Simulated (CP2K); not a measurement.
**CH2ClNSi (SMILES Cl[SiH]1C=N1) at MNDOD**

Aim: the vertical electron affinity of CH2ClNSi at MNDOD, from 2 runs. 

The results are computed with CP2K 2026.2.

3 further runs of the same task are left out: 1 that didn't finish, 2 set aside as unsound or not needed.

**1. The molecule**

CH2ClNSi has 6 atoms, charge 0, and is taken as a singlet. SMILES: `Cl[SiH]1C=N1`. Geometry: relaxed at GFN2-xTB.

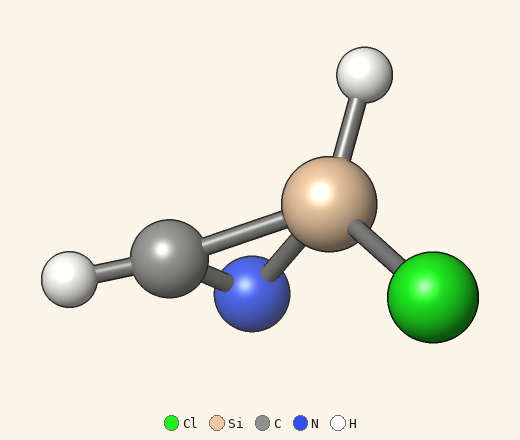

The structure, seen from a chosen angle (chlorine green, silicon light orange, carbon grey, nitrogen blue, hydrogen white).

**2. Energy and gradient at MNDOD**

molecule.xyz

```xyz
6

Cl    -0.407340    -2.061040    -1.148430
Si     0.030270    -0.157010    -0.707420
C      0.169760     0.376040     1.034280
N     -0.969100     0.692890     0.520290
H      0.659110     0.617800    -1.738640
H      0.517300     0.531320     2.039920
```

calc.py

```python
import numpy as np
from ase.io import read
from ase.calculators.cp2k import CP2K

atoms = read("molecule.xyz")
atoms.set_cell([9.6, 10.8, 11.8])
atoms.center()
inp = """
&FORCE_EVAL
    METHOD Quickstep
    &DFT
        &QS
            METHOD MNDOD
            EPS_DEFAULT 1.0E-10
            &SE
                &COULOMB
                    CUTOFF [angstrom] 50
                    RC_RANGE [angstrom] 0
                &END COULOMB
                &EXCHANGE
                    CUTOFF [angstrom] 50
                    RC_RANGE [angstrom] 0
                &END EXCHANGE
            &END SE
        &END QS
        &POISSON
            PERIODIC NONE
            POISSON_SOLVER ANALYTIC
        &END POISSON
        &SCF
            SCF_GUESS ATOMIC
            EPS_SCF 1.0E-06
            MAX_SCF 150
            ADDED_MOS 2
            &DIAGONALIZATION
                ALGORITHM STANDARD
            &END DIAGONALIZATION
            &MIXING
                METHOD DIRECT_P_MIXING
                ALPHA 0.4
            &END MIXING
        &END SCF
        &PRINT
            &MOMENTS
                PERIODIC F
                REFERENCE COM
                MAX_MOMENT 1
            &END MOMENTS
            &MO ON
                ENERGIES T
                OCCUPATION_NUMBERS T
                NDIGITS 6
                &EACH
                    QS_SCF 0
                &END EACH
                ADD_LAST NUMERIC
            &END MO
            &HIRSHFELD OFF
            &END HIRSHFELD
        &END PRINT
    &END DFT
    &SUBSYS
    &END SUBSYS
&END FORCE_EVAL
"""
calculator = CP2K(command="cp2k.psmp -s", label="job", inp=inp, basis_set=None, basis_set_file=None, potential_file=None, pseudo_potential=None, xc=None, cutoff=None, max_scf=None, charge=None, uks=False,
            force_eval_method=None, print_level="LOW", poisson_solver=None, stress_tensor=False)
atoms.calc = calculator
print("E / eV:", round(atoms.get_potential_energy(), 6))
forces = atoms.get_forces()
print(np.array2string(forces, precision=5, suppress_small=True))
print("largest force / (eV/A): %.4f" % np.linalg.norm(forces, axis=1).max())
```

Started as:

```sh
$ OMP_NUM_THREADS=1 python calc.py
```

The program printed:

```text
E / eV: -713.284746
[[-0.04235 -0.65011 -0.30913]
 [ 0.84011  0.67345 -0.75516]
 [ 2.44717 -0.71125  1.24948]
 [-3.59671  1.27062 -0.80574]
 [-0.16433 -0.53239  0.25057]
 [ 0.5161  -0.05032  0.36997]]
largest force / (eV/A): 3.8987
```

job.out:

```text
CP2K| version string:                                       CP2K version 2026.2
 CP2K| Input file name                                                   job.inp

 GLOBAL| Basis set file name                                           BASIS_SET
 GLOBAL| Potential file name                                           POTENTIAL
 GLOBAL| Coordinate file name                                      __STD_INPUT__
 GLOBAL| Method name                                                        CP2K
 GLOBAL| Project name                                                        job
 GLOBAL| Run type                                                   ENERGY_FORCE
 GLOBAL| FFT library                                                       FFTW3
 GLOBAL| Diagonalization library                                       ScaLAPACK
 GLOBAL| Global print level                                                  LOW
 GLOBAL| Total number of message passing processes                             1
 GLOBAL| Number of threads for this process                                    1
 GLOBAL| CPU model name                                                  UNKNOWN

 GENERATE|  Preliminary Number of Bonds generated:                             0
 GENERATE|  Achieved consistency in connectivity generation.

 *** WARNING in qs_kind_types.F:2264 :: Information provided in the input ***
[... 5 lines left out ...]
 *** WARNING in qs_kind_types.F:2264 :: Information provided in the input ***
[... 5 lines left out ...]
 *** WARNING in qs_kind_types.F:2264 :: Information provided in the input ***
[... 77 lines left out ...]
  *** SCF run converged in    19 steps ***
[... 9 lines left out ...]
  Heat of formation [kcal/mol]:                                34.39846241296883
[... 14 lines left out ...]
 SE_DIPOLE| Moment [a.u.]          -0.72413903       0.43411570       0.09956463
[... 1 line left out ...]
 SE_DIPOLE| Derivative [a.u.]       0.00000000       0.00000000       0.00000000
[... 27 lines left out ...]
 -------------------------------------------------------------------------------
```

Run time: 0.86 s. Hardware: 1 thread of Arm Neoverse V1, shared host.

**3. The doublet anion at the same level**

molecule.xyz is that of step 2.

cp2k_ase.py

```python
import numpy as np
from ase.io import read
from ase.calculators.cp2k import CP2K

atoms = read("molecule.xyz")
atoms.set_cell([9.6, 10.8, 11.8])
atoms.center()
template = """
&FORCE_EVAL
   METHOD QUICKSTEP
   &DFT
      CHARGE -1
      MULTIPLICITY 2
      SPIN_POLARIZED T
      &QS
         METHOD MNDOD
         EPS_DEFAULT 1.0E-10
         &SE
            &COULOMB
               CUTOFF [angstrom] 50
               RC_RANGE [angstrom] 0
            &END COULOMB
            &EXCHANGE
               CUTOFF [angstrom] 50
               RC_RANGE [angstrom] 0
            &END EXCHANGE
         &END SE
      &END QS
      &POISSON
         PERIODIC NONE
         POISSON_SOLVER ANALYTIC
      &END POISSON
      &SCF
         SCF_GUESS ATOMIC
         EPS_SCF 1.0E-06
         MAX_SCF 150
         &DIAGONALIZATION
            ALGORITHM STANDARD
         &END DIAGONALIZATION
         &MIXING
            METHOD DIRECT_P_MIXING
            ALPHA 0.4
         &END MIXING
      &END SCF
      &PRINT
         &MOMENTS
            PERIODIC F
            REFERENCE COM
            MAX_MOMENT 1
         &END MOMENTS
         &MO ON
            ENERGIES T
            OCCUPATION_NUMBERS T
            NDIGITS 6
            &EACH
               QS_SCF 0
            &END EACH
            ADD_LAST NUMERIC
         &END MO
         &HIRSHFELD OFF
         &END HIRSHFELD
      &END PRINT
   &END DFT
   &SUBSYS
   &END SUBSYS
&END FORCE_EVAL
"""
calc = CP2K(command="cp2k.psmp -s", label="job", inp=template, basis_set=None, basis_set_file=None, potential_file=None, pseudo_potential=None, xc=None, cutoff=None, max_scf=None, charge=None, uks=False,
            force_eval_method=None, print_level="LOW", poisson_solver=None, stress_tensor=False)
atoms.calc = calc
print("E / eV:", round(atoms.get_potential_energy(), 6))
forces = atoms.get_forces()
print(np.array2string(forces, precision=5, suppress_small=True))
print("largest force / (eV/A): %.4f" % np.linalg.norm(forces, axis=1).max())
```

Started as:

```sh
$ OMP_NUM_THREADS=1 python cp2k_ase.py
```

The program printed:

```text
E / eV: -713.694827
[[-1.17309 -4.09033 -1.12939]
 [ 2.09642  1.52507 -0.852  ]
 [ 2.21708 -0.06939  1.92093]
 [-3.52871  1.67492  0.03583]
 [ 0.12024  0.84758 -0.5592 ]
 [ 0.26806  0.11215  0.58384]]
largest force / (eV/A): 4.4025
```

job.out:

```text
CP2K| version string:                                       CP2K version 2026.2
 CP2K| Input file name                                                   job.inp

 GLOBAL| Basis set file name                                           BASIS_SET
 GLOBAL| Potential file name                                           POTENTIAL
 GLOBAL| Coordinate file name                                      __STD_INPUT__
 GLOBAL| Method name                                                        CP2K
 GLOBAL| Project name                                                        job
 GLOBAL| Run type                                                   ENERGY_FORCE
 GLOBAL| FFT library                                                       FFTW3
 GLOBAL| Diagonalization library                                       ScaLAPACK
 GLOBAL| Global print level                                                  LOW
 GLOBAL| Total number of message passing processes                             1
 GLOBAL| Number of threads for this process                                    1
 GLOBAL| CPU model name                                                  UNKNOWN

 GENERATE|  Preliminary Number of Bonds generated:                             0
 GENERATE|  Achieved consistency in connectivity generation.

 *** WARNING in qs_kind_types.F:2264 :: Information provided in the input ***
[... 5 lines left out ...]
 *** WARNING in qs_kind_types.F:2264 :: Information provided in the input ***
[... 5 lines left out ...]
 *** WARNING in qs_kind_types.F:2264 :: Information provided in the input ***
[... 97 lines left out ...]
  *** SCF run converged in    32 steps ***
[... 9 lines left out ...]
  Heat of formation [kcal/mol]:                                24.94174909118670
[... 24 lines left out ...]
 SE_DIPOLE| Moment [a.u.]          -0.14116881       0.52280826      -0.21518440
[... 1 line left out ...]
 SE_DIPOLE| Derivative [a.u.]       0.00000000       0.00000000       0.00000000
[... 27 lines left out ...]
 -------------------------------------------------------------------------------
```

Run time: 0.9 s. Hardware: 1 thread of Arm Neoverse V1, shared host.

**4. Results**

At MNDOD:

| quantity | value |
| --- | --- |
| singlet CH2ClNSi: total energy | -26.21273 Eh |
| singlet CH2ClNSi: dipole moment | 2.16 D |
| singlet CH2ClNSi: HOMO energy | -9.65 eV |
| singlet CH2ClNSi: LUMO energy | -0.06 eV |
| singlet CH2ClNSi: HOMO–LUMO gap | 9.59 eV |
| singlet CH2ClNSi: heat of formation | 34.4 kcal/mol |
| doublet anion: total energy | -26.22780 Eh |
| doublet anion: HOMO energy (highest over α and β) | -0.76 eV |
| doublet anion: heat of formation | 24.9 kcal/mol |
| vertical electron affinity (to the doublet anion) | 0.410 eV |

What this shows: At fixed nuclei the extra electron is bound by 0.41 eV (39.6 kJ/mol). A minimal valence basis can't be trusted even for the sign of an electron affinity.
